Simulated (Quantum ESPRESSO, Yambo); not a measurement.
# A GW chain in Yambo: CaClF (1T monolayer (Janus)), part 2 of 2

Aim: the G0W0 gap of CaClF (1T monolayer (Janus)) on PBE, step by step.

Quantum ESPRESSO 7.5 and Yambo 5.3.0; PBE and many-body steps on it, plane waves. Known limits of the many-body steps: not at the basis limit.

So far. Step 3 (Bands along the symmetry lines): The gap is 5.151 eV, as in the run before at this level. Step 4 (Empty states on the mesh, 6×6×1 mesh, 100 bands): On this mesh the gap is 5.151 eV.

## (5) Conversion and set-up

This step: Yambo 5.3.0; conversion and set-up on PBE, plane waves, norm-conserving pseudopotentials.

The states are converted to the many-body program's format and the q mesh is built.

Launch:

```
$ (cd o/x.save; p2y > p2y.log; mv SAVE ../..); yambo > setup.log
```

The log of the run:

```text
 Yambo, version 5.3.0

 [02] CORE Variables Setup
 =========================

  [02.01] Unit cells
  ==================

  Cell kind             :  HCP
  Atoms in the cell     :  Ca  F  Cl
  number of Ca atoms    :  1
  number of F  atoms    :  1
  number of Cl atoms    :  1

  List of atomic masses
  Mass of Ca    :  40.07800
  Mass of F     :  18.99800
  Mass of Cl    :  35.45000

  List of atomic coordinates    : [cc]
  Ca1       :   0.00000   0.00000  14.63494  order 1
  F1       : -0.42265E-09   4.1530       16.230      order 2
  Cl1       :   3.59658   2.07649  11.65376  order 3

  Alat factors          :   7.19316   6.22946  28.34589 [a.u.]
  Direct lattice volume :   1270.16    [a.u.]
  Direct lattice vectors:  A[ 1 ]  A[ 2 ]  A[ 3 ]
   A[ 1 ]:   1.0000      0.30335E-10   0.0000      [iru]
    7.1932      0.18897E-09   0.0000      [cc]
   A[ 2 ]: -0.500000  1.000000  0.000000  [iru]
  -3.596578  6.229455  0.000000  [cc]
   A[ 3 ]:  0.000000  0.000000  1.000000  [iru]
    0.00000   0.00000  28.34589  [cc]

  Recip. lattice volume :  0.195290 [a.u.]
  Recip. lattice vectors:  B[ 1 ]  B[ 2 ]  B[ 3 ]
   B[ 1 ]:  1.000000  0.500000  0.000000  [iku]
   0.873495  0.504313 -0.000000  [cc]
   B[ 2 ]: -0.30335E-10   1.0000       0.0000      [iku]
  -0.26498E-10   1.0086       0.0000      [cc]
   B[ 3 ]:  0.000000  0.000000  1.000000  [iku]
   0.000000 -0.000000  0.221661  [cc]

  [02.02] Symmetries
  ==================

  Inversion symmetry    : yes
  Spatial inversion     : no
  Inversion index       :   7
  K-space Time-reversal : yes
  Magnetic symmetries   : no
  Time-reversal derived K-space symmetries:   7  12
  Group table correct   : yes
  Symmetries units      :  [cc]

   [S  1]:   1.0000      0.19883E-26   0.0000      0.30842E-16   1.0000       0.0000       0.0000       0.0000       1.0000
   [S  2]: -0.500000  0.866025  0.000000 -0.866025 -0.500000  0.000000  0.000000  0.000000  1.000000
   [S  3]: -0.500000 -0.866025  0.000000  0.866025 -0.500000  0.000000  0.000000  0.000000  1.000000
   [S  4]:  -1.0000     -0.52542E-10   0.0000     -0.30335E-10   1.0000       0.0000       0.0000       0.0000       1.0000
   [S  5]:  0.500000  0.866025  0.000000  0.866025 -0.500000  0.000000  0.000000  0.000000  1.000000
   [S  6]:  0.500000 -0.866025  0.000000 -0.866025 -0.500000  0.000000  0.000000  0.000000  1.000000
   [S* 7]:  -1.0000     -0.19883E-26  -0.0000     -0.30842E-16  -1.0000      -0.0000      -0.0000      -0.0000      -1.0000
   [S* 8]:  0.500000 -0.866025 -0.000000  0.866025  0.500000 -0.000000 -0.000000 -0.000000 -1.000000
   [S* 9]:  0.500000  0.866025 -0.000000 -0.866025  0.500000 -0.000000 -0.000000 -0.000000 -1.000000
   [S*10]:   1.0000      0.52542E-10  -0.0000      0.30335E-10  -1.0000      -0.0000      -0.0000      -0.0000      -1.0000
   [S*11]: -0.500000 -0.866025 -0.000000 -0.866025  0.500000 -0.000000 -0.000000 -0.000000 -1.000000
[...]
K/Q-points units:
  rlu = crystal or reduced units; cc = cartesian coordinates; iku = interal k-units

  K [1]          [rlu]:  0.000000  0.000000  0.000000
         WF components:  13085
  K [2]          [rlu]:  0.24083E-28  0.16667       0.0000
         WF components:  13135
  K [3]          [rlu]: -0.31830E-26  0.33333       0.0000
         WF components:  13097
  K [4]          [rlu]:  0.47745E-26 -0.50000       0.0000
         WF components:  13102
  K [5]          [rlu]:  0.166667  0.166667  0.000000
         WF components:  13108
  K [6]          [rlu]:  0.166667  0.333333  0.000000
         WF components:  13091
  K [7]          [rlu]:  0.333333  0.333333  0.000000
         WF components:  13104

  [02.05] Energies & Occupations
  ==============================

  [X] === General ===
  [X] Electronic Temperature                        :  0.000000  0.000000 [eV K]
  [X] Bosonic    Temperature                        :  0.000000  0.000000 [eV K]
  [X] Finite Temperature mode                       : no
  [X] El. density                                   :  0.12751E+24 [cm-3]
  [X] Fermi Level                                   : -4.030208 [eV]

  [X] === Gaps and Widths ===
  [X] Conduction Band Min                           :  5.150932 [eV]
  [X] Valence Band Max                              :  0.000000 [eV]
  [X] Filled Bands                                  :  12
  [X] Empty Bands                                   :   13  100
  [X] Direct Gap                                    :  5.150932 [eV]
  [X] Direct Gap localized at k                     :  1
  [X] Indirect Gap                                  :  5.150932 [eV]
  [X] Indirect Gap between kpts                     :  1  1
  [X] Last valence band width                       :  0.613013 [eV]
  [X] 1st conduction band width                     :  1.288555 [eV]

  E @ K [1]:  [eV]
  -38.04726 -21.05810 -18.99660 -18.97857 -18.97857 -12.43090  -2.81073  -2.81073
[...]
occ @ K [1]
[...]
E @ K [2]:  [eV]
[...]
occ @ K [2]
[...]
E @ K [3]:  [eV]
[...]
occ @ K [3]
[...]
E @ K [4]:  [eV]
[...]
occ @ K [4]
[...]
E @ K [5]:  [eV]
[...]
occ @ K [5]
[...]
E @ K [6]:  [eV]
[...]
occ @ K [6]
[...]
E @ K [7]:  [eV]
[...]
occ @ K [7]
[...]
2.000000  2.000000  2.000000  2.000000  0.000000  0.000000  0.000000  0.000000
   0.000000  0.000000  0.000000  0.000000  0.000000  0.000000  0.000000  0.000000

 [03] Transferred momenta grid and indexing
 ==========================================

 IBZ Q-points                                      :   7
 BZ  Q-points                                      :   36

 K/Q-points units:
 rlu = crystal or reduced units; cc = cartesian coordinates; iku = interal k-units

 Q [1]          [rlu]:  0.000000  0.000000  0.000000
 Q [2]          [rlu]:  0.59355E-17  0.16667       0.0000
 Q [3]          [rlu]:  0.11871E-16  0.33333       0.0000
 Q [4]          [rlu]: -0.17807E-16 -0.50000       0.0000
 Q [5]          [rlu]:  0.166667  0.166667  0.000000
 Q [6]          [rlu]:  0.166667  0.333333  0.000000
 Q [7]          [rlu]:  0.333333  0.333333  0.000000

  [03.01] X indexes
  =================

   [03.01.01] Sigma indexes
   ========================

 [06] Game Over & Game summary
```

## (6) Screening and self-energy, 6×6×1 mesh, 100 bands, screening to 108.8 eV

Now the one-shot GW correction: screening in the RPA, then the self-energy of the levels asked for.

This step: G0W0 on PBE, plane waves, norm-conserving pseudopotentials.

gw1.in reads:

```
HF_and_locXC
gw0
dyson
ppa
em1d
rim_cut
rim_w
RandQpts= 3000000
RandGvec= 100 RL
CUTGeo= "slab z"
RandGvecW= 9 RL
EXXRLvcs= 72 Ry
VXCRLvcs= 288 Ry
Chimod= "HARTREE"
% BndsRnXp
 1 | 100 |
%
NGsBlkXp= 8 Ry
% LongDrXp
 1 | 1 | 0 |
%
% GbndRnge
 1 | 100 |
%
DysSolver= "n"
ExtendOut
PPAPntXp= 27.21138 eV
% QPkrange
 1 | 7 | 7 | 17 |
%
```

Launch:

```
$ OMP_NUM_THREADS=1 mpirun -n 4 yambo -F gw1.in -J gw1 -C gw1 > gw1.log
```

The log of the run:

```text
 Yambo, version 5.3.0

 [02] CORE Variables Setup
 =========================

  [... cell, symmetries and grids as in the set-up ...]

  [02.05] Energies & Occupations
  ==============================

  [X] === General ===
  [X] Electronic Temperature                        :  0.000000  0.000000 [eV K]
  [X] Bosonic    Temperature                        :  0.000000  0.000000 [eV K]
  [X] Finite Temperature mode                       : no
  [X] El. density                                   :  0.12751E+24 [cm-3]
  [X] Fermi Level                                   : -4.030208 [eV]

  [X] === Gaps and Widths ===
  [X] Conduction Band Min                           :  5.150932 [eV]
  [X] Valence Band Max                              :  0.000000 [eV]
  [X] Filled Bands                                  :  12
  [X] Empty Bands                                   :   13  100
  [X] Direct Gap                                    :  5.150932 [eV]
  [X] Direct Gap localized at k                     :  1
  [X] Indirect Gap                                  :  5.150932 [eV]
  [X] Indirect Gap between kpts                     :  1  1
  [X] Last valence band width                       :  0.613013 [eV]
  [X] 1st conduction band width                     :  1.288555 [eV]

 [03] Transferred momenta grid and indexing
 ==========================================

 IBZ Q-points                                      :   7
 BZ  Q-points                                      :   36

 K/Q-points units:
 rlu = crystal or reduced units; cc = cartesian coordinates; iku = interal k-units

 Q [1]          [rlu]:  0.000000  0.000000  0.000000
 Q [2]          [rlu]:  0.59355E-17  0.16667       0.0000
 Q [3]          [rlu]:  0.11871E-16  0.33333       0.0000
 Q [4]          [rlu]: -0.17807E-16 -0.50000       0.0000
 Q [5]          [rlu]:  0.166667  0.166667  0.000000
 Q [6]          [rlu]:  0.166667  0.333333  0.000000
 Q [7]          [rlu]:  0.333333  0.333333  0.000000

 [04] Coloumb potential Random Integration (RIM)
 ===============================================

 Performing RIM of v_slab

  [04.01] RIM initialization
  ==========================

  * Diagonal components only detected *

  8 x (sBL volume)        :  0.043398 [a.u.]
  sBZ random points       :  3000000
  Points outside the sBZ  :  24001124
  RL volume               :  0.195290 [a.u.]
  Integrated volume       :  0.195281 [a.u.]

  [04.02] RIM integrals
  =====================

  Gamma point sphere radius             :  0.039472 [a.u.]
  Points outside the sphere             :  2398760
  [Int_sBZ(q=0) 1/q^2]*(Vol_sBZ)^(-1/3) =:  7.498686
                                 should be <:  7.795600

  Summary of Coulomb integrals for non-metallic bands |Q|[au] RIM/Bare

  Q [1] 0.100000E-4 0.961913 * Q [2] 0.168104 1.001884
  Q [5] 0.291165 1.025562 * Q [3] 0.336208 1.024165
  Q [6] 0.444762 1.017687 * Q [4] 0.504313 1.014736
  Q [7] 0.582330 1.011213
  Non-periodic chartesian directions : none
  Optical renormalization            :  28.34589 [au]
  Polarizability dimension           : length

 [05] Coloumb potential CutOffslab
 =================================

 Cut directionsZ
 Slab Cutoff:Z
 Symmetry test passed : yes

 [06] Dipoles
 ============

  [06.01] Setup: observables and procedures
  =========================================

 [07] Dynamic Dielectric Matrix (PPA)
 ====================================

 [WR./gw1//ndb.pp]---------------------------------------------------------------
  Brillouin Zone Q/K grids (IBZ/BZ)                :    7   36    7   36
  RL vectors                                       :  15819 [WF]
  Coulomb cutoff potential                         : slab z
  Electronic Temperature                           :  0.000000 [K]
  Bosonic    Temperature                           :  0.000000 [K]
  PPA    diel. fun.  energies                      : Perdew, Burke & Ernzerhof(X)+Perdew, Burke & Ernzerhof(C)
  wavefunctions                                    : Perdew, Burke & Ernzerhof(X)+Perdew, Burke & Ernzerhof(C)
  Global Gauge                                     : length
  X matrix size                                    :   511
  X band range                                     :    1  100
  X e/h energy range                               : -1.000000 -1.000000 [eV]
  X Time ordering                                  : R
  X Hxc Kernel                                     : HARTREE
  X Drude frequency                                :  0.000000  0.000000
  X poles                                          :  100.0000 [o/o]
  RL vectors in the sum                            :  15819
  [r,Vnl] included                                 : yes
  Field direction                                  :  0.707107E-5  0.707107E-5   0.00000
  BZ energy Double Grid                            : no
  BZ energy DbGd points                            : 0
  BZ Q point size factor                           : -1.000000
  X Optical Averaged directions                    : none

 [08] Local Exchange-Correlation + Non-Local Fock
 ================================================

 [VXC] Plane waves :  104955
 [EXS] Plane waves :  13109

 QP @ state[ 1 ] K range:   1   7
 QP @ state[ 1 ] b range:   7  17

 [xc] Functional : Perdew, Burke & Ernzerhof(X)+Perdew, Burke & Ernzerhof(C)
 [xc] LIBXC used to calculate xc functional
  PP Number of Atomic Species                      :  3
  NLCC RL compoments                               :  104955
  PP Number of Atomic Species                      :  3
  NLCC RL compoments                               :  104955

 [xc] E_xc :  -12.76643 [Ha]
      E_xc :  -25.53286 [Ry]

  Local XC kind (lXC) : Perdew, Burke & Ernzerhof(X)+Perdew, Burke & Ernzerhof(C)
  Non-Local XC kind (nlXC) : Hartree-Fock

  Corrections @ K [1] :  [eV]
 <7|nlXC|7> = -28.49815 -0.57169E-17 <7|lXC|7> = -21.00246 -0.75527E-15
 <8|nlXC|8> = -28.49816 -0.30608E-16 <8|lXC|8> = -21.00246  0.37763E-15
 <9|nlXC|9> = -27.25667  0.70454E-17 <9|lXC|9> = -19.74858  0.75527E-15
 <10|nlXC|10> = -19.31951 -0.10996E-16 <10|lXC|10> = -14.40076  0.18882E-15
 <11|nlXC|11> = -19.28955  0.25131E-17 <11|lXC|11> = -14.83698  0.37763E-15
 <12|nlXC|12> = -19.28955 -0.16094E-16 <12|lXC|12> = -14.83698  0.37763E-15
 <13|nlXC|13> = -2.639627  0.13516E-18 <13|lXC|13> = -5.677187 -0.18882E-15
 <14|nlXC|14> = -6.967073  0.10062E-17 <14|lXC|14> = -13.35286 -0.18882E-15
 <15|nlXC|15> = -7.172371 -0.26880E-18 <15|lXC|15> = -14.32033  0.18882E-15
 <16|nlXC|16> = -7.172370 -0.31426E-18 <16|lXC|16> = -14.32033  0.94408E-16
[...]
Corrections @ K [2] :  [eV]
[...]
Corrections @ K [3] :  [eV]
[...]
Corrections @ K [4] :  [eV]
[...]
Corrections @ K [5] :  [eV]
[...]
Corrections @ K [6] :  [eV]
[...]
Corrections @ K [7] :  [eV]
[...]
<13|nlXC|13> = -6.552171  0.64246E-19 <13|lXC|13> = -12.69837 -0.37763E-15
 <14|nlXC|14> = -6.080767  0.62540E-18 <14|lXC|14> = -12.64972  0.59005E-16
 <15|nlXC|15> = -7.920676 -0.14459E-17 <15|lXC|15> = -15.15199 -0.47204E-16
 <16|nlXC|16> = -8.000298 -0.28225E-18 <16|lXC|16> = -15.23790 -0.26552E-16
 <17|nlXC|17> = -8.776605  0.18761E-18 <17|lXC|17> = -16.51704 -0.23602E-16

  [08.01] Hartree-Fock occupations report
  =======================================

  [Hartree-Fock] === General ===
  [Hartree-Fock] Electronic Temperature             :  0.000000  0.000000 [eV K]
  [Hartree-Fock] Bosonic    Temperature             :  0.000000  0.000000 [eV K]
  [Hartree-Fock] Finite Temperature mode            : no
  [Hartree-Fock] El. density                        :  0.12751E+24 [cm-3]
  [Hartree-Fock] Fermi Level                        : -4.030208 [eV]

  [Hartree-Fock] === Gaps and Widths ===
  [Hartree-Fock] Conduction Band Min                :  8.188493 [eV]
  [Hartree-Fock] Valence Band Max                   : -4.452572 [eV]
  [Hartree-Fock] Filled Bands                       :  12
  [Hartree-Fock] Empty Bands                        :   13  100
  [Hartree-Fock] Direct Gap                         :  12.64106 [eV]
  [Hartree-Fock] Direct Gap localized at k          :  1
  [Hartree-Fock] Indirect Gap                       :  12.64106 [eV]
  [Hartree-Fock] Indirect Gap between kpts          :  1  1
  [Hartree-Fock] Last valence band width            :  0.761949 [eV]
  [Hartree-Fock] 1st conduction band width          :  4.397188 [eV]

 [09] Dyson equation: Newton solver
 ==================================

  [09.01] RIM-W interpolation
  ===========================

  [WARNING] RIM-W works only for 2D semiconductors with slab cutoff
  Found compatible q grid: 2D
  q_min[ 1 ]:  0.16667      0.41685E-11   0.0000     [rlu]
   0.166667  0.083333  0.000000 [iku]
  q_min[ 2 ]:  0.59355E-17  0.16667       0.0000     [rlu]
  -0.50559E-11  0.16667       0.0000     [iku]
  G-vectors :   9
  G-vectors loaded:   63
  Number of interpolated frequencies:  2

  Evaluating coefficients q = 0
  Evaluating coefficients q = 0

  [09.02] RIM-W integrals
  =======================

  8 x (sBL volume)        :  0.043398 [a.u.]
  sBZ random points       :  3000000
  Points outside the sBZ  :  24001124
  RL volume               :  0.195290 [a.u.]
  Integrated volume       :  0.195281 [a.u.]

  [09.03] RIM integrals
  =====================

  Comparison between head Wc = W - v averages: < Wc > [au] RIM-W/RIM

   < -Wc [Q = 1] > 0.982882E-2 0.477925E-5 * < -Wc [Q = 2] > 0.002549 0.002454
   < -Wc [Q = 3] > 0.537349E-3 0.529360E-3 * < -Wc [Q = 4] > 0.194632E-3 0.192938E-3
   < -Wc [Q = 5] > 0.758594E-3 0.745748E-3 * < -Wc [Q = 6] > 0.269385E-3 0.266964E-3
   < -Wc [Q = 7] > 0.134386E-3 0.133737E-3

  Comparison between head Wc = W - v averages: < Wc > [au] RIM-W/RIM

   < -Wc [G = 1,G`=0] > 0.982882E-2 0.477925E-5 * < -Wc [G = 2,G`=0] >-0.001073 0.000000
   < -Wc [G = 3,G`=0] >-0.001073 0.000000 * < -Wc [G = 4,G`=0] > 0.475442E-4  0.00000
   < -Wc [G = 5,G`=0] > 0.475527E-4  0.00000 * < -Wc [G = 6,G`=0] > 0.213971E-4  0.00000
   < -Wc [G = 7,G`=0] > 0.213833E-4  0.00000 * < -Wc [G = 8,G`=0] >-0.110512E-4  0.00000
   < -Wc [G = 9,G`=0] >-0.110490E-4  0.00000

 [10] G0W0 (W PPA)
 =================

 [  GW  ] Bands range     :    1  100
 [GW/PPA] G damping       :  0.100000 [eV]

 QP @ state[ 1 ] K range:   1   7
 QP @ state[ 1 ] b range:   7  17

  Sc/G bands                                       :    1  100
  Sc/G damping                                     :  0.100000 ev
  Sc bands terminator                              : no
  Sx RL components                                 :  13109

  QP @ state[ 1 ] K range                          :   1   7
  QP @ state[ 1 ] b range                          :   7  17
  GF energies kind                                 : Perdew, Burke & Ernzerhof(X)+Perdew, Burke & Ernzerhof(C)
  GF WF`s kind                                     : Perdew, Burke & Ernzerhof(X)+Perdew, Burke & Ernzerhof(C)
  Xs energies kind                                 : Perdew, Burke & Ernzerhof(X)+Perdew, Burke & Ernzerhof(C)
  Xs WF`s kind                                     : Perdew, Burke & Ernzerhof(X)+Perdew, Burke & Ernzerhof(C)

 [14] Game Over & Game summary
```

This step gave:

| Quantity | Value |
| --- | --- |
| G0W0 gap on the mesh | 8.539 eV |
| starting gap on the mesh | 5.151 eV |
| k of the valence top | 0, 0, 0 |
| k of the conduction bottom | 0, 0, 0 |
| least direct G0W0 gap on the computed points | 8.539 eV |
| Z at the valence top | 0.8347 |
| Z at the conduction bottom | 0.9169 |

The gap on the mesh goes from 5.15 eV to 8.54 eV, a correction of +3.39 eV.

Limits: finite bands, cutoff and mesh. v1 is the top filled band, c1 the lowest empty one. Levels before and after the correction, in eV, zero at the valence-band top of each column:

|  | conduction bottom | valence top |
| --- | --- | --- |
| Kohn-Sham | 5.15 | 0.00 |
| G0W0 | 8.54 | 0.00 |

|  | level | energy (eV) |
| --- | --- | --- |
| Kohn-Sham | Γ v4 | -2.647 |
| Kohn-Sham | Γ v3 | -0.787 |
| Kohn-Sham | Γ v2-v1 | 0.000 |
| Kohn-Sham | Γ c1 | 5.151 |
| Kohn-Sham | Γ c2 | 6.851 |
| Kohn-Sham | Γ c3-c4 | 6.918 |
| G0W0 | Γ v4 | -3.038 |
| G0W0 | Γ v3 | -1.006 |
| G0W0 | Γ v2-v1 | 0.000 |
| G0W0 | Γ c1 | 8.539 |
| G0W0 | Γ c2 | 12.208 |
| G0W0 | Γ c3-c4 | 12.675 |

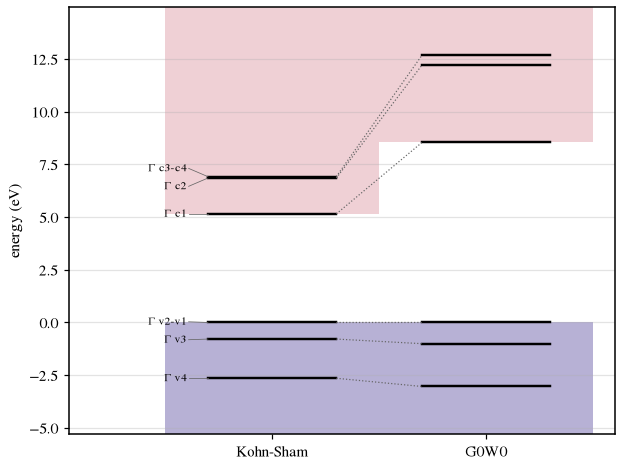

Levels before and after the correction. Shaded: valence and conduction bands.

## (7) Where the time went

Times are wall times on the hardware named with each run, good to a factor of about two.

| step | time | memory (GiB) |
| --- | --- | --- |
| ground state | 13 s | 0.52 |
| bands along the symmetry lines | 12 s | 0.41 |
| empty states on the mesh | 24 s | 0.76 |

## (8) Summary of results

* PBE gap: 5.15 eV, direct
* G0W0 gap on the mesh: 8.54 eV
* GW settings: 6×6×1 mesh, 100 bands, screening to 108.8 eV, Godby-Needs plasmon pole
* known limits: not at the basis limit

**Reading.** G0W0 moves the gap on the mesh from 5.15 eV to 8.54 eV (+3.39 eV), with Z of 0.83 and 0.92 at the edges. The dearest step here is «screening and self-energy». Bands and cutoff are finite, so the gap is not at the basis limit. The miss can reach some tenths of an eV and take either sign; the mesh is an error of its own.

[Paths, hosts, dates, memory and timing lines, banners, echoed tables and standing remarks are left out of the program output.]

[Logs are printed without paths, hosts, clocks, repeated set-up lines and the standing remarks that a program may print on its own settings, such as how far it seeks lower states.]

[Runs of the session that timed out or met a known fault of the program may be left out.]

[Hosts, paths, dates, database ids (printed as entryN), source tags and the programs' standing remarks are cut or masked in the printed files.]
